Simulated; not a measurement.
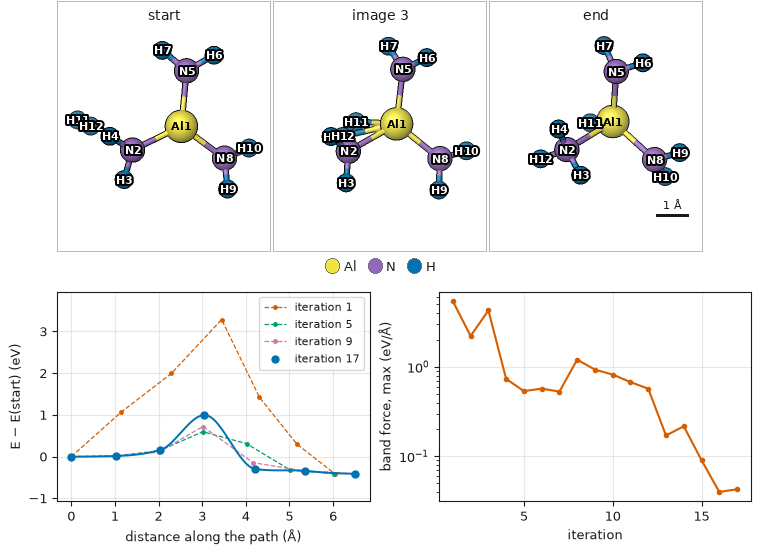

A search for the minimum-energy path of AlN3H8, made up at the start of AlN$_{3}$H$_{6}$ and H₂ by the nudged elastic band. Images are numbered from 0 (start) to 6 (end). The plot follows the band through its iterations. A ball-and-stick model, seen face on.

Theory: RKS B3LYP-D4/6-31G* in the program. Run with 5 movable images; climbing image; force threshold 0.05 eV/Å; iteration limit 60; starting path through a guess of the saddle point.

Question: Judge this run.

Answer: The result is final at these settings. The band converged in 17 iterations. The largest component of the band force went from 5.4 to 0.043 eV/Å. The climbing image converged on the top of the path. Its vibrational analysis gives one imaginary mode (1279i cm⁻¹), as a transition state must have. The first iteration put the highest image at 3.29 eV. The energy climbs by 1.00 eV to image 3 and then falls by 1.41 eV, so the end point sits at −0.41 eV.

Limits of the set-up: the start holds two separate molecules, 2.6 Å apart at their closest, whose relative position is a soft coordinate.

The run took 5.1 min on 1 thread of Arm Neoverse V1, with other jobs on the host, peak memory 0.16 GiB.
